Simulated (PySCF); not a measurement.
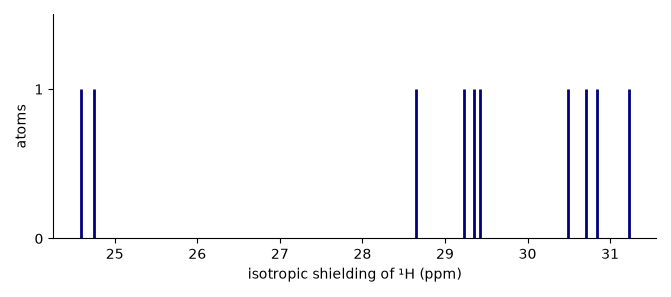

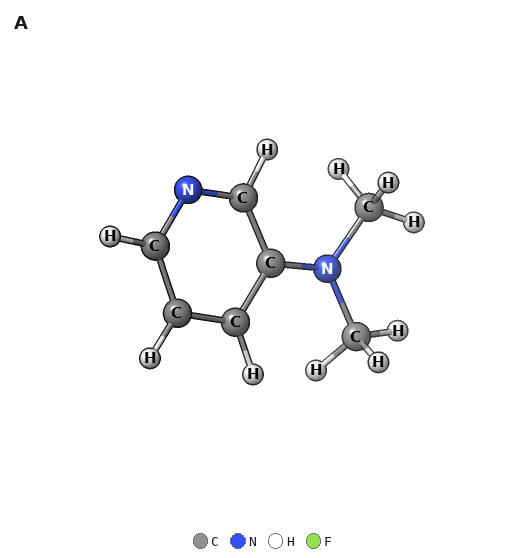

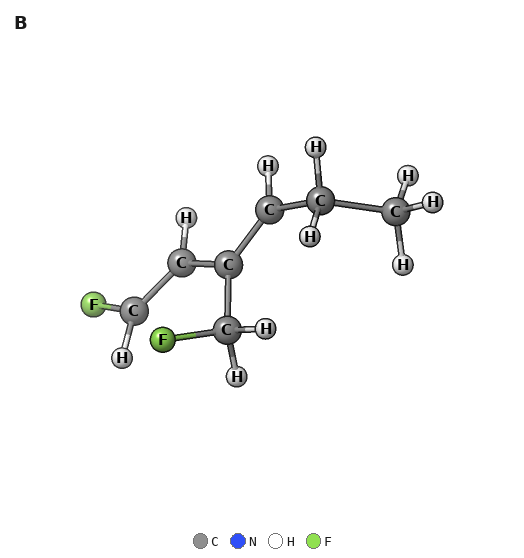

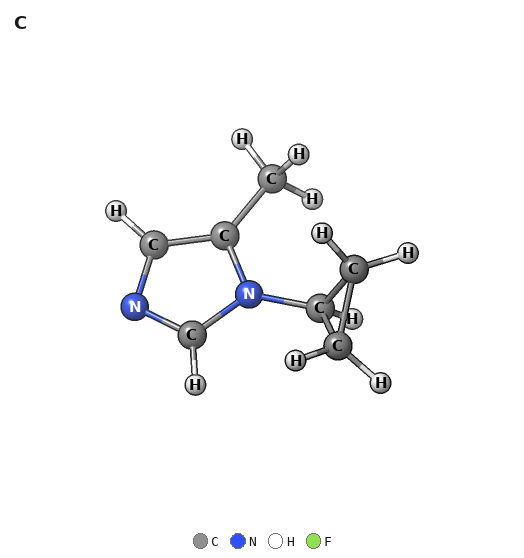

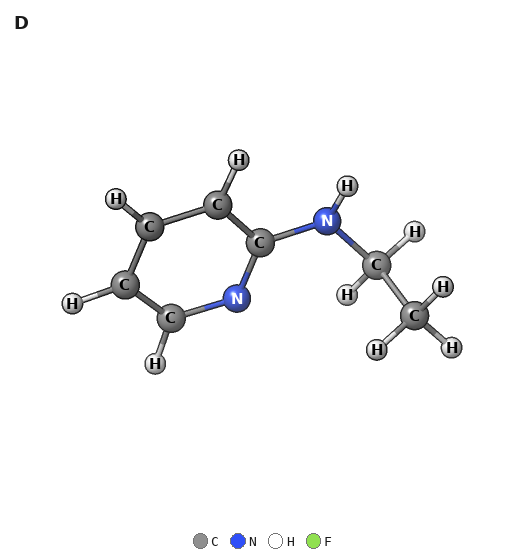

The sticks are computed shieldings of one of the molecules, for one fixed geometry (GFN2-xTB) with near-equal lines merged to their mean. Low shielding means a high chemical shift. Method: GIAO PBE0/pcSseg-1 NMR shielding, non-relativistic, gas phase (PySCF 2.14.0).

**Match the spectrum to a structure.**

C, `Cc1cncn1C1CC1`. Its 10 H atoms give lines at 24.59, 24.74, 28.65, 29.23, 29.35, 29.43, 30.49, 30.71, 30.85, 31.22 ppm.

Run times: 4 timed runs behind this (PBE0/pcSseg-1 NMR shielding; inputs of 19 atoms) took 28 to 43 s of wall time each, on one thread (processor not recorded).
